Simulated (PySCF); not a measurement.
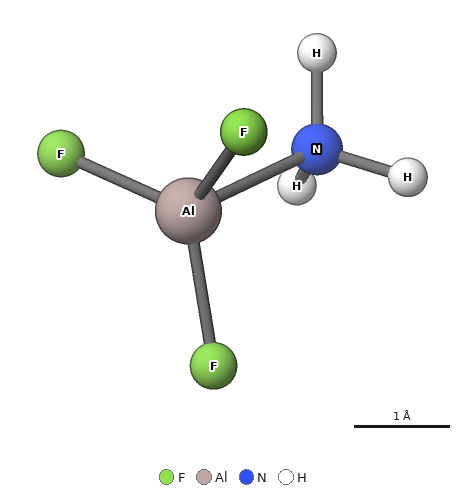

*The structure as given in the input (ball-and-stick view, seen at a tilt). Sticks mark near contacts.*

**Geometry relaxation of AlNH₃F₃**

AlNH₃F₃, computed with PBE0-D3(BJ)/def2-SVPD geometry optimisation, gas phase (PySCF 2.14.0).

### The input
```
{"job": {"xc": "PBE0", "basis": "def2-SVPD", "d3": "d3bj", "grid": 2, "kind": "geom", "shake": 0.01}, "charge": 0, "multiplicity": 1, "parts": [{"atoms": "0-3", "charge": 0, "multiplicity": 1}, {"atoms": "4-7", "charge": 0, "multiplicity": 1}]}
F      1.775487    -0.432105     0.002922
Al     0.144798    -0.620671     0.308890
F     -0.729091     0.688875     0.819308
F     -0.620265    -1.763813    -0.557113
N      0.301387    -1.626808     2.058651
H     -0.622874    -1.875616     2.404243
H      0.769881    -1.054195     2.778456
H      0.864136    -2.462280     1.927511
```

The first line tells a small driver script what to run in PySCF; the rest is the geometry in Å.

Hardware: 1 CPU thread, shared host.

Run as:
```bash
OMP_NUM_THREADS=1 python <driver script> task.json out
```

### Output
```
step   0  E = -598.01774891  max force = 0.022313
step   1  E = -598.02048416  max force = 0.004173
step   2  E = -598.02057171  max force = 0.001081
step   3  E = -598.02059659  max force = 0.000646
step   4  E = -598.02060545  max force = 0.000704
step   5  E = -598.02061734  max force = 0.000785
step   6  E = -598.02062007  max force = 0.000496
step   7  E = -598.02062132  max force = 0.000102
optimisation converged
```

### Trajectory as extended XYZ (Å, eV, eV/Å), 8 frames, from step=0 to step=7
```
8
Properties=species:S:1:pos:R:3:forces:R:3 step=0 energy=-16272.89181
F     1.7755   -0.4321    0.0029    0.3313   0.1638  -0.1202
Al    0.1448   -0.6207    0.3089    0.9466   0.2506   1.1140
F    -0.7291    0.6889    0.8193   -0.3609   0.6237   0.1305
F    -0.6203   -1.7638   -0.5571   -0.8715  -1.1474  -1.0072
N     0.3014   -1.6268    2.0587    0.2909   0.7583   0.1651
H    -0.6229   -1.8756    2.4042    0.0451  -0.1549   0.0669
H     0.7699   -1.0542    2.7785   -0.3065  -0.3039  -0.3788
H     0.8641   -2.4623    1.9275   -0.0749  -0.1902   0.0297
8
Properties=species:S:1:pos:R:3:forces:R:3 step=1 energy=-16272.96624
F     1.8207   -0.4668   -0.0001   -0.1039  -0.0302   0.0245
Al    0.1818   -0.6978    0.3125   -0.0795   0.1141  -0.1072
F    -0.7032    0.6748    0.7368    0.0773  -0.1392  -0.0631
F    -0.6184   -1.8744   -0.5898    0.0720   0.0829   0.0715
N     0.2608   -1.5724    2.0905   -0.0458  -0.2146  -0.0131
H    -0.6663   -1.8484    2.4169    0.0353   0.0614  -0.0275
H     0.6502   -0.9280    2.7745    0.0462   0.0402   0.1109
H     0.8400   -2.4132    2.0839   -0.0017   0.0852   0.0039
8
Properties=species:S:1:pos:R:3:forces:R:3 step=2 energy=-16272.96862
F     1.8174   -0.4692   -0.0005   -0.0278  -0.0083   0.0088
Al    0.1804   -0.6963    0.3093   -0.0484   0.0437  -0.0333
F    -0.7085    0.6713    0.7255    0.0303  -0.0556  -0.0335
F    -0.6143   -1.8759   -0.5884    0.0313   0.0270   0.0326
N     0.2619   -1.5719    2.0932    0.0162  -0.0158   0.0279
H    -0.6657   -1.8451    2.4162   -0.0057   0.0161  -0.0069
H     0.6510   -0.9299    2.7836   -0.0051  -0.0191   0.0080
H     0.8432   -2.4093    2.0861    0.0092   0.0119  -0.0037
8
Properties=species:S:1:pos:R:3:forces:R:3 step=3 energy=-16272.96930
F     1.8155   -0.4700    0.0001    0.0157   0.0041  -0.0010
Al    0.1795   -0.6964    0.3070   -0.0092  -0.0014   0.0121
F    -0.7144    0.6681    0.7098   -0.0070   0.0049  -0.0089
F    -0.6082   -1.8833   -0.5833    0.0008  -0.0150   0.0026
N     0.2629   -1.5691    2.0964    0.0133   0.0332   0.0095
H    -0.6659   -1.8416    2.4162   -0.0066  -0.0084  -0.0018
H     0.6499   -0.9296    2.7903   -0.0057  -0.0070  -0.0052
H     0.8464   -2.4045    2.0888   -0.0015  -0.0103  -0.0073
8
Properties=species:S:1:pos:R:3:forces:R:3 step=4 energy=-16272.96954
F     1.8155   -0.4696    0.0013    0.0192   0.0068  -0.0034
Al    0.1794   -0.6979    0.3058    0.0109  -0.0121   0.0226
F    -0.7197    0.6656    0.6967   -0.0167   0.0207  -0.0012
F    -0.6021   -1.8932   -0.5774   -0.0078  -0.0254  -0.0073
N     0.2631   -1.5653    2.0985    0.0053   0.0362   0.0028
H    -0.6662   -1.8392    2.4159   -0.0030  -0.0115   0.0002
H     0.6481   -0.9265    2.7940   -0.0044  -0.0040  -0.0075
H     0.8475   -2.4001    2.0906   -0.0037  -0.0108  -0.0061
8
Properties=species:S:1:pos:R:3:forces:R:3 step=5 energy=-16272.96987
F     1.8165   -0.4666    0.0045    0.0090   0.0062  -0.0046
Al    0.1801   -0.7035    0.3030    0.0404  -0.0164   0.0253
F    -0.7343    0.6579    0.6607   -0.0242   0.0318   0.0086
F    -0.5840   -1.9238   -0.5605   -0.0148  -0.0281  -0.0186
N     0.2626   -1.5540    2.1040   -0.0131   0.0195  -0.0105
H    -0.6671   -1.8334    2.4156    0.0032  -0.0090   0.0046
H     0.6421   -0.9155    2.8022    0.0011   0.0019  -0.0048
H     0.8496   -2.3872    2.0957   -0.0015  -0.0058   0.0001
8
Properties=species:S:1:pos:R:3:forces:R:3 step=6 energy=-16272.96994
F     1.8172   -0.4645    0.0053   -0.0003   0.0031  -0.0018
Al    0.1809   -0.7054    0.3027    0.0255  -0.0064   0.0119
F    -0.7384    0.6557    0.6528   -0.0122   0.0139   0.0051
F    -0.5786   -1.9321   -0.5572   -0.0068  -0.0137  -0.0111
N     0.2619   -1.5512    2.1050   -0.0119   0.0045  -0.0083
H    -0.6674   -1.8328    2.4161    0.0032  -0.0029   0.0036
H     0.6401   -0.9120    2.8032    0.0019   0.0023  -0.0013
H     0.8498   -2.3840    2.0972    0.0006  -0.0008   0.0018
8
Properties=species:S:1:pos:R:3:forces:R:3 step=7 energy=-16272.96997
F     1.8176   -0.4619    0.0061   -0.0043   0.0008   0.0010
Al    0.1816   -0.7066    0.3027    0.0022   0.0015  -0.0021
F    -0.7414    0.6537    0.6500    0.0004  -0.0040   0.0006
F    -0.5746   -1.9365   -0.5573    0.0025   0.0013  -0.0008
N     0.2611   -1.5500    2.1053   -0.0039  -0.0052  -0.0028
H    -0.6675   -1.8333    2.4169    0.0008   0.0016   0.0015
H     0.6385   -0.9096    2.8029    0.0010   0.0019   0.0007
H     0.8501   -2.3821    2.0987    0.0014   0.0020   0.0020
```

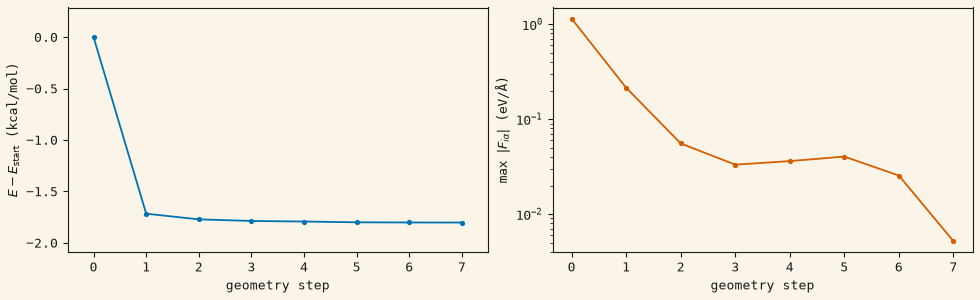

*Progress of the relaxation, step by step (steps are counted from 0).*

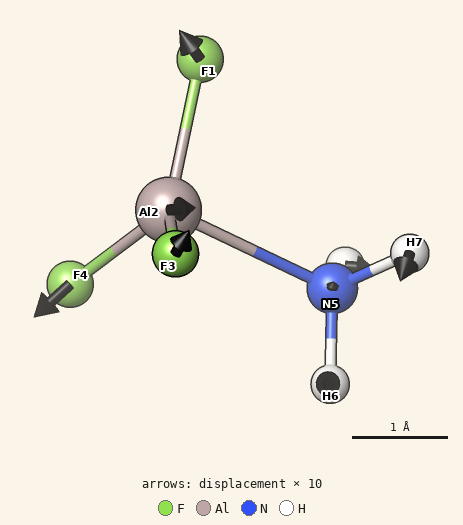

*The starting structure with the displacements as black arrows, magnified 10 times (ball-and-stick view, seen at a tilt). The two geometries are laid on each other by the best rigid fit.*

Over 7 geometry steps the energy falls by 1.80 kcal/mol. The largest force component goes from 1.1 to 0.0052 eV/Å. The largest move after the best rigid fit is that of F4, 0.053 Å. Largest moves by element: F 0.053 Å, H 0.038 Å, Al 0.034 Å, N 0.009 Å. Among the contacts that change: Al2–F4 1.625 → 1.680 Å, Al2–N5 2.024 → 1.992 Å, Al2–F3 1.655 → 1.680 Å, N5–H7 1.032 → 1.019 Å. Among the angles that change: H6–N5–H8 110.2° → 107.5°, F1–Al2–N5 98.0° → 100.5°. (Atoms are counted from 1 in the order of the input.)

### Summary

| quantity | value |
| --- | --- |
| outcome | converged |
| total energy | −598.020621 hartree |
| dipole moment | 6.38 D |
| point group | C3 |
| wall time | 29 s |
| peak memory | 0.62 GiB |

Hardware: one thread of Intel Xeon 6975P-C. The machine was shared with other jobs.
